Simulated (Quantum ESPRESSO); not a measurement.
## LaW (Pm-3m): from the cell to the phonon bands

How does LaW (Pm-3m) vibrate, and is this structure a minimum?

Method: DFT LDA, scalar-relativistic, plane waves, JTH PAW pseudopotentials, in Quantum ESPRESSO 7.5.

The structure was built from a prototype and need not be the compound's stable phase.

## 1. The structure

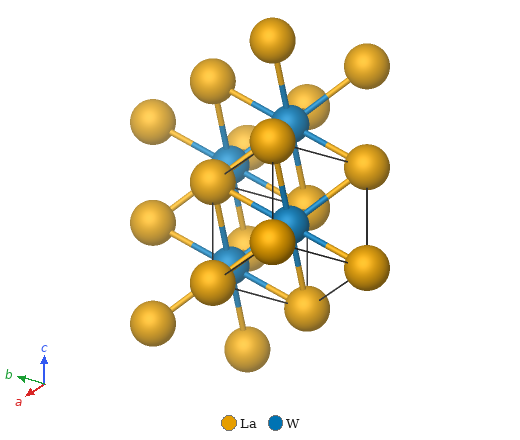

The cell as given, from a free direction (lanthanum orange, tungsten blue). 2×1×2 cells are drawn. Some periodic images of atoms are drawn too.

Coordinates:

```cif
data_structure
_symmetry_space_group_name_H-M 'P 1'
_symmetry_Int_Tables_number 1
_cell_length_a 3.6880
_cell_length_b 3.6880
_cell_length_c 3.6880
_cell_angle_alpha 90.000
_cell_angle_beta 90.000
_cell_angle_gamma 90.000
_cell_volume 50.16
loop_
_atom_site_label
_atom_site_type_symbol
_atom_site_fract_x
_atom_site_fract_y
_atom_site_fract_z
_atom_site_occupancy
La1 La 0.00000 0.00000 0.00000 1
W2 W 0.50000 0.50000 0.50000 1
```

## 2. A probe with smearing

A cheap run with smearing and empty bands tells whether the crystal has a gap, which decides between fixed occupations and smearing later on.

File probe.in:

```
 &control
    calculation='scf',
    prefix='x',
    outdir='./tmp',
    pseudo_dir='./pseudo',
    tprnfor=.true.,
    tstress=.true.,
    verbosity='high',
 /
 &system
    ibrav=0,
    nat=2,
    ntyp=2,
    ecutwfc=40.0,
    ecutrho=200.0,
    occupations='smearing',
    smearing='gaussian',
    degauss=0.01,
 /
 &electrons
    conv_thr=1.0d-07,
    mixing_beta=0.7,
    electron_maxstep=100,
 /
ATOMIC_SPECIES
 La    138.9055  La.upf
 W     183.8400  W.upf
CELL_PARAMETERS angstrom
     3.687956950    0.000000000    0.000000000
     0.000000000    3.687956950    0.000000000
     0.000000000    0.000000000    3.687956950
ATOMIC_POSITIONS crystal
 La     0.000000000   0.000000000   0.000000000
 W      0.500000000   0.500000000   0.500000000
K_POINTS automatic
 6 6 6 0 0 0
```

Launch:

```console
OMP_NUM_THREADS=1 mpirun -n 4 pw.x -nk 4 -in probe.in > probe.out
```

The program printed:

```text
[banners, grids, parts of the stress and lines that vanish by symmetry left out]
Program PWSCF v.7.5
     file La.upf: wavefunction(s)  5S 6S 5P 0P 5D 0D 4F 0F renormalized
     file W.upf: wavefunction(s)  5S 6S 5P 6P 5D 0D renormalized
[...]
kinetic-energy cutoff     =      40.0000  Ry
     charge density cutoff     =     200.0000  Ry
     scf convergence threshold =      1.0E-07
[...]
Exchange-correlation= SLA PW NOGX NOGC
                           (   1   4   0   0   0   0   0)
[...]
48 Sym. Ops., with inversion, found
[...]
(     0          1          0      )
                  (     0          0          1      )
[...]
(  0.0000000  1.0000000  0.0000000 )
                  (  0.0000000  0.0000000  1.0000000 )
[...]
(     0         -1          0      )
[...]
(  0.0000000 -1.0000000  0.0000000 )
[...]
(     0          0          1      )
                  (     1          0          0      )
[...]
( -1.0000000  0.0000000  0.0000000 )
                  (  0.0000000  1.0000000  0.0000000 )
[...]
number of k points=    20  Gaussian smearing, width (Ry)=  0.0100
[...]
End of self-consistent calculation
[...]
the Fermi energy is    14.2742 ev
!    total energy              =   -1186.65425314 Ry
[...]
convergence has been achieved in  12 iterations
[...]
atom    1 type  1   force =     0.00000000    0.00000000    0.00000000
     atom    2 type  2   force =     0.00000000    0.00000000    0.00000000
[...]
Total force =     0.000000     Total SCF correction =     0.000000
[...]
total   stress  (Ry/bohr**3)                   (kbar)     P=     -104.95
[...]
XML data file, charge density, pseudopotentials, collected wavefunctions

   JOB DONE.
```

Run time: 7.9 s. Hardware: 4 MPI ranks of Arm Neoverse V1, shared host.

Read from the output:

| Property | Result |
| --- | --- |
| volume per atom | 25.08 Å³ |
| pressure | -10.50 GPa |
| gap on the k-mesh | 0 eV |

No gap opens on this mesh, so smearing is kept; the start stands at -10 GPa.

## 3. Relaxation

The relaxation runs at a cutoff a fifth above that of the response, since stress converges more slowly with the basis than frequencies do. Forces and stress are brought to rest with tight thresholds.

File relax.in:

```
 &control
    calculation='vc-relax',
    prefix='x',
    outdir='./tmp',
    pseudo_dir='./pseudo',
    tprnfor=.true.,
    tstress=.true.,
    forc_conv_thr=2.0d-05,
    etot_conv_thr=1.0d-07,
    nstep=40,
 /
 &system
    ibrav=0,
    nat=2,
    ntyp=2,
    ecutwfc=48,
    ecutrho=240.0,
    occupations='smearing',
    smearing='gaussian',
    degauss=0.02,
 /
 &electrons
    conv_thr=1.0d-11,
    mixing_beta=0.7,
    electron_maxstep=100,
 /
 &ions
 /
 &cell
    press_conv_thr=0.2,
 /
ATOMIC_SPECIES
 La    138.9055  La.upf
 W     183.8400  W.upf
CELL_PARAMETERS angstrom
     3.687956950    0.000000000    0.000000000
     0.000000000    3.687956950    0.000000000
     0.000000000    0.000000000    3.687956950
ATOMIC_POSITIONS crystal
 La     0.000000000   0.000000000   0.000000000
 W      0.500000000   0.500000000   0.500000000
K_POINTS automatic
 8 8 8 0 0 0
```

Launch:

```console
OMP_NUM_THREADS=1 mpirun -n 4 pw.x -nk 4 -in relax.in > relax.out
```

The program printed:

```text
[banners, grids, parts of the stress and lines that vanish by symmetry left out]
[banner, memory and clock lines left out]
Program PWSCF v.7.5

[...]
kinetic-energy cutoff     =      48.0000  Ry
     charge density cutoff     =     240.0000  Ry
     scf convergence threshold =      1.0E-11
[...]
energy convergence thresh.=      1.0E-07
     force convergence thresh. =      2.0E-05
     press convergence thresh. =      2.0E-01
     Exchange-correlation= SLA PW NOGX NOGC
                           (   1   4   0   0   0   0   0)
[...]
48 Sym. Ops., with inversion, found
[...]
number of k points=    35  Gaussian smearing, width (Ry)=  0.0200
[...]
End of self-consistent calculation
[...]
the Fermi energy is    14.2653 ev
!    total energy              =   -1186.66357561 Ry
[...]
convergence has been achieved in  15 iterations
[...]
atom    1 type  1   force =     0.00000000    0.00000000    0.00000000
     atom    2 type  2   force =     0.00000000    0.00000000    0.00000000
     Total force =     0.000000     Total SCF correction =     0.000000
[...]
total   stress  (Ry/bohr**3)                   (kbar)     P=      -99.24
[...]
number of bfgs steps    =   0
[...]
CELL_PARAMETERS (angstrom)
[...]
ATOMIC_POSITIONS (crystal)
La               0.0000000000        0.0000000000        0.0000000000
W                0.5000000000        0.5000000000        0.5000000000
[...]
New effective cutoffs (rho, wfc):  247.24   49.65
[...]
End of self-consistent calculation
[...]
the Fermi energy is    15.1655 ev
!    total energy              =   -1186.67317097 Ry
[...]
convergence has been achieved in  23 iterations
[...]
atom    1 type  1   force =     0.00000000    0.00000000    0.00000000
     atom    2 type  2   force =     0.00000000    0.00000000    0.00000000
     Total force =     0.000000     Total SCF correction =     0.000000
[...]
total   stress  (Ry/bohr**3)                   (kbar)     P=      -66.96
[...]
number of bfgs steps    =   1
[...]
CELL_PARAMETERS (angstrom)
[...]
ATOMIC_POSITIONS (crystal)
La               0.0000000000        0.0000000000        0.0000000000
W                0.5000000000        0.5000000000        0.5000000000
[...]
New effective cutoffs (rho, wfc):  260.47   52.31
[...]
c_bands:  1 eigenvalues not converged
[...]
End of self-consistent calculation
[...]
the Fermi energy is    16.6356 ev
!    total energy              =   -1186.67918260 Ry
[...]
convergence has been achieved in  32 iterations
[...]
atom    1 type  1   force =     0.00000000    0.00000000    0.00000000
     atom    2 type  2   force =     0.00000000    0.00000000    0.00000000
     Total force =     0.000000     Total SCF correction =     0.000000
[...]
total   stress  (Ry/bohr**3)                   (kbar)     P=       -1.78
[...]
number of bfgs steps    =   2
[...]
CELL_PARAMETERS (angstrom)
[...]
ATOMIC_POSITIONS (crystal)
[...]
New effective cutoffs (rho, wfc):  260.83   52.38
[...]
End of self-consistent calculation
[...]
the Fermi energy is    16.6758 ev
!    total energy              =   -1186.67918582 Ry
[...]
convergence has been achieved in  17 iterations
[...]
atom    1 type  1   force =     0.00000000    0.00000000    0.00000000
     atom    2 type  2   force =     0.00000000    0.00000000    0.00000000
     Total force =     0.000000     Total SCF correction =     0.000000
[...]
total   stress  (Ry/bohr**3)                   (kbar)     P=        0.23
[...]
number of bfgs steps    =   3
[...]
CELL_PARAMETERS (angstrom)
[...]
ATOMIC_POSITIONS (crystal)
[...]
New effective cutoffs (rho, wfc):  260.78   52.38
[...]
End of self-consistent calculation
[...]
the Fermi energy is    16.6712 ev
!    total energy              =   -1186.67918588 Ry
[...]
convergence has been achieved in  16 iterations
[...]
atom    1 type  1   force =     0.00000000    0.00000000    0.00000000
     atom    2 type  2   force =     0.00000000    0.00000000    0.00000000
     Total force =     0.000000     Total SCF correction =     0.000000
[...]
total   stress  (Ry/bohr**3)                   (kbar)     P=        0.00
[...]
bfgs converged in   5 scf cycles and   4 bfgs steps
[...]
End of BFGS Geometry Optimization
     Final enthalpy           =   -1186.6791858786 Ry
     File ./tmp/x.bfgs deleted, as requested
[...]
CELL_PARAMETERS (angstrom)
[...]
ATOMIC_POSITIONS (crystal)
La               0.0000000000        0.0000000000        0.0000000000
W                0.5000000000        0.5000000000        0.5000000000
[...]
Final scf calculation at the relaxed structure.
[...]
kinetic-energy cutoff     =      48.0000  Ry
     charge density cutoff     =     240.0000  Ry
     scf convergence threshold =      1.0E-13
[...]
press convergence thresh. =      2.0E-01
     Exchange-correlation= SLA PW NOGX NOGC
                           (   1   4   0   0   0   0   0)
[...]
48 Sym. Ops., with inversion, found
[...]
number of k points=    35  Gaussian smearing, width (Ry)=  0.0200
[...]
c_bands:  1 eigenvalues not converged
[...]
End of self-consistent calculation
[...]
the Fermi energy is    16.6713 ev
!    total energy              =   -1186.67893750 Ry
[...]
convergence has been achieved in  27 iterations
[...]
atom    1 type  1   force =     0.00000000    0.00000000    0.00000000
     atom    2 type  2   force =     0.00000000    0.00000000    0.00000000
     Total force =     0.000000     Total SCF correction =     0.000000
[...]
total   stress  (Ry/bohr**3)                   (kbar)     P=       -1.23
[...]
XML data file, charge density, pseudopotentials, collected wavefunctions
```

Elapsed: 92 s, on 4 MPI ranks.

The steps of the relaxation:

```csv
step,energy less that of the first step (eV),largest force (eV/Å),pressure (GPa),volume (Å³)
1,0.0000,0.0000,-9.92,50.16
2,-0.1306,0.0000,-6.70,47.66
3,-0.2123,0.0000,-0.18,44.08
4,-0.2124,0.0000,0.02,43.99
5,-0.2124,0.0000,0.00,44.00
6,-0.2090,0.0000,-0.12,44.00
```

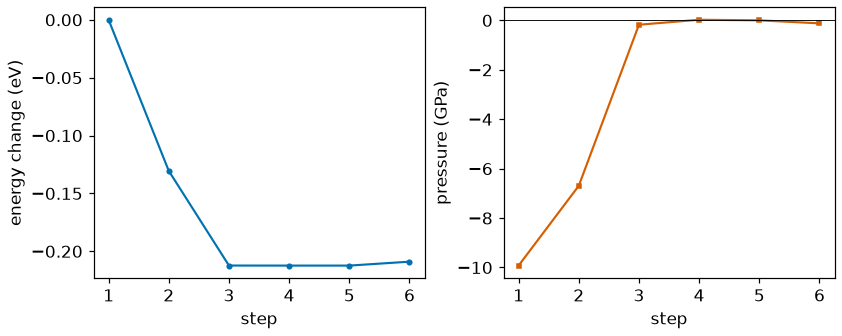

Energy and pressure along the relaxation.

```csv
"conventional cell, symmetrised",before,after,change
a (Å),3.688,3.530,-4.3 %
b (Å),3.688,3.530,-4.3 %
c (Å),3.688,3.530,-4.3 %
volume (Å³/atom),25.08,22.00,-12.3 %
```

Final coordinates:

```
CELL_PARAMETERS angstrom
3.53032 0.00000 0.00000
0.00000 3.53032 0.00000
0.00000 0.00000 3.53032
ATOMIC_POSITIONS crystal
La 0.00000 0.00000 0.00000
W 0.50000 0.50000 0.50000
```

The last row of the table of steps is pw.x's closing run on a basis chosen anew for the final cell, so its energy can jump.

Numbers from this step:

| Item | Value |
| --- | --- |
| volume per atom | 22.00 Å³ |
| pressure | -0.123 GPa |

The volume changes by -12.3 % from the cell with which this run began.

## 4. Relaxing the cell and atoms

A variable-cell run keeps the plane waves of its start, so its end shows a stress on a fresh basis; a second run from that cell removes it.

relax.in, as its differences from that of step 3:

```diff
@@ -35,5 +35,5 @@
 CELL_PARAMETERS angstrom
-     3.687956950    0.000000000    0.000000000
-     0.000000000    3.687956950    0.000000000
-     0.000000000    0.000000000    3.687956950
+     3.530315962    0.000000000    0.000000000
+     0.000000000    3.530315962    0.000000000
+     0.000000000    0.000000000    3.530315962
 ATOMIC_POSITIONS crystal
```

The program printed:

```text
[banners, grids, parts of the stress and lines that vanish by symmetry left out]
[banner, memory and clock lines left out]
Program PWSCF v.7.5

[...]
kinetic-energy cutoff     =      48.0000  Ry
     charge density cutoff     =     240.0000  Ry
     scf convergence threshold =      1.0E-11
[...]
energy convergence thresh.=      1.0E-07
     force convergence thresh. =      2.0E-05
     press convergence thresh. =      2.0E-01
     Exchange-correlation= SLA PW NOGX NOGC
                           (   1   4   0   0   0   0   0)
[...]
48 Sym. Ops., with inversion, found
[...]
number of k points=    35  Gaussian smearing, width (Ry)=  0.0200
[...]
End of self-consistent calculation
[...]
the Fermi energy is    16.6713 ev
!    total energy              =   -1186.67893750 Ry
[...]
convergence has been achieved in  14 iterations
[...]
atom    1 type  1   force =     0.00000000    0.00000000    0.00000000
     atom    2 type  2   force =     0.00000000    0.00000000    0.00000000
     Total force =     0.000000     Total SCF correction =     0.000000
[...]
total   stress  (Ry/bohr**3)                   (kbar)     P=       -1.21
[...]
number of bfgs steps    =   0
[...]
CELL_PARAMETERS (angstrom)
[...]
ATOMIC_POSITIONS (crystal)
La               0.0000000000        0.0000000000        0.0000000000
W                0.5000000000        0.5000000000        0.5000000000
[...]
New effective cutoffs (rho, wfc):  239.59   48.00
[...]
End of self-consistent calculation
[...]
the Fermi energy is    16.6834 ev
!    total energy              =   -1186.67893865 Ry
[...]
convergence has been achieved in  13 iterations
[...]
atom    1 type  1   force =     0.00000000    0.00000000    0.00000000
     atom    2 type  2   force =     0.00000000    0.00000000    0.00000000
     Total force =     0.000000     Total SCF correction =     0.000000
[...]
total   stress  (Ry/bohr**3)                   (kbar)     P=       -0.61
[...]
number of bfgs steps    =   1
[...]
CELL_PARAMETERS (angstrom)
[...]
ATOMIC_POSITIONS (crystal)
La               0.0000000000        0.0000000000        0.0000000000
W                0.5000000000        0.5000000000        0.5000000000
[...]
New effective cutoffs (rho, wfc):  239.69   48.02
[...]
End of self-consistent calculation
[...]
the Fermi energy is    16.6955 ev
!    total energy              =   -1186.67893904 Ry
[...]
convergence has been achieved in  19 iterations
[...]
atom    1 type  1   force =     0.00000000    0.00000000    0.00000000
     atom    2 type  2   force =     0.00000000    0.00000000    0.00000000
     Total force =     0.000000     Total SCF correction =     0.000000
[...]
total   stress  (Ry/bohr**3)                   (kbar)     P=       -0.01
[...]
number of bfgs steps    =   2
[...]
small trust_radius: resetting bfgs history
[...]
CELL_PARAMETERS (angstrom)
[...]
ATOMIC_POSITIONS (crystal)
La               0.0000000000        0.0000000000        0.0000000000
W                0.5000000000        0.5000000000        0.5000000000
[...]
New effective cutoffs (rho, wfc):  239.69   48.02
[...]
End of self-consistent calculation
[...]
the Fermi energy is    16.6956 ev
!    total energy              =   -1186.67893904 Ry
[...]
convergence has been achieved in   8 iterations
[...]
atom    1 type  1   force =     0.00000000    0.00000000    0.00000000
     atom    2 type  2   force =     0.00000000    0.00000000    0.00000000
     Total force =     0.000000     Total SCF correction =     0.000000
[...]
total   stress  (Ry/bohr**3)                   (kbar)     P=       -0.00
[...]
bfgs converged in   4 scf cycles and   3 bfgs steps
[...]
End of BFGS Geometry Optimization
     Final enthalpy           =   -1186.6789390373 Ry
     File ./tmp/x.bfgs deleted, as requested
[...]
CELL_PARAMETERS (angstrom)
[...]
ATOMIC_POSITIONS (crystal)
La               0.0000000000        0.0000000000        0.0000000000
W                0.5000000000        0.5000000000        0.5000000000
[...]
Final scf calculation at the relaxed structure.
[...]
kinetic-energy cutoff     =      48.0000  Ry
     charge density cutoff     =     240.0000  Ry
     scf convergence threshold =      1.0E-13
[...]
press convergence thresh. =      2.0E-01
     Exchange-correlation= SLA PW NOGX NOGC
                           (   1   4   0   0   0   0   0)
[...]
48 Sym. Ops., with inversion, found
[...]
number of k points=    35  Gaussian smearing, width (Ry)=  0.0200
[...]
c_bands:  1 eigenvalues not converged
[...]
End of self-consistent calculation
[...]
the Fermi energy is    16.6956 ev
!    total energy              =   -1186.67893316 Ry
[...]
convergence has been achieved in  21 iterations
[...]
atom    1 type  1   force =     0.00000000    0.00000000    0.00000000
     atom    2 type  2   force =     0.00000000    0.00000000    0.00000000
     Total force =     0.000000     Total SCF correction =     0.000000
[...]
total   stress  (Ry/bohr**3)                   (kbar)     P=       -0.02
[...]
XML data file, charge density, pseudopotentials, collected wavefunctions
```

Wall time 58 s (4 MPI ranks); 3.9 min of CPU time.

Little changed from the start: no atom moved by 0.005 Å and no cell edge by 0.1 %.

The last row of the table of steps is pw.x's closing run on a basis chosen anew for the final cell, so its energy can jump.

This step gave:

- volume per atom: 21.97 Å³
- pressure: -0.002 GPa

## 5. Ground state

Perturbation theory inherits every error of the wavefunctions, so the threshold is set near the limit of the arithmetic. Smearing stays on, as the first look found no gap above 0.3 eV.

File scf.in:

```
 &control
    calculation='scf',
    prefix='x',
    outdir='./tmp',
    pseudo_dir='./pseudo',
    tprnfor=.true.,
    tstress=.true.,
 /
 &system
    ibrav=0,
    nat=2,
    ntyp=2,
    ecutwfc=40.0,
    ecutrho=200.0,
    occupations='smearing',
    smearing='gaussian',
    degauss=0.02,
 /
 &electrons
    conv_thr=1.0d-12,
    mixing_beta=0.7,
    electron_maxstep=100,
 /
ATOMIC_SPECIES
 La    138.9055  La.upf
 W     183.8400  W.upf
CELL_PARAMETERS angstrom
     3.528856166    0.000000000    0.000000000
     0.000000000    3.528856166    0.000000000
     0.000000000    0.000000000    3.528856166
ATOMIC_POSITIONS crystal
 La     0.000000000   0.000000000   0.000000000
 W      0.500000000   0.500000000   0.500000000
K_POINTS automatic
 8 8 8 0 0 0
```

Launch:

```console
OMP_NUM_THREADS=1 mpirun -n 4 pw.x -nk 4 -in scf.in > scf.out
```

The program printed:

```text
[banners, grids, parts of the stress and lines that vanish by symmetry left out]
[banner, memory and clock lines left out]
Program PWSCF v.7.5

[...]
kinetic-energy cutoff     =      40.0000  Ry
     charge density cutoff     =     200.0000  Ry
     scf convergence threshold =      1.0E-12
[...]
Exchange-correlation= SLA PW NOGX NOGC
                           (   1   4   0   0   0   0   0)
[...]
48 Sym. Ops., with inversion, found
[...]
number of k points=    35  Gaussian smearing, width (Ry)=  0.0200
[...]
End of self-consistent calculation
[...]
the Fermi energy is    16.6963 ev
!    total energy              =   -1186.67753260 Ry
[...]
convergence has been achieved in  17 iterations
[...]
atom    1 type  1   force =     0.00000000    0.00000000    0.00000000
     atom    2 type  2   force =     0.00000000    0.00000000    0.00000000
     Total force =     0.000000     Total SCF correction =     0.000000
[...]
total   stress  (Ry/bohr**3)                   (kbar)     P=       -0.87
[...]
XML data file, charge density, pseudopotentials, collected wavefunctions
```

Run time: 12 s. Hardware: 4 MPI ranks.

Read from the output:

```
pressure : -0.08700 GPa
```

The cell stands at -0.087 GPa, close enough for phonons.

(Continued in part 2 of 3.)

[Host names and launcher messages were left out of these logs when they were recorded.]

[Logs are printed without paths, hosts, clocks, repeated set-up lines and the standing remarks that a program may print on its own settings, such as how far it seeks lower states.]

[Hosts, paths, dates, database ids (printed as entryN), source tags and the programs' standing remarks are cut or masked in the printed files.]
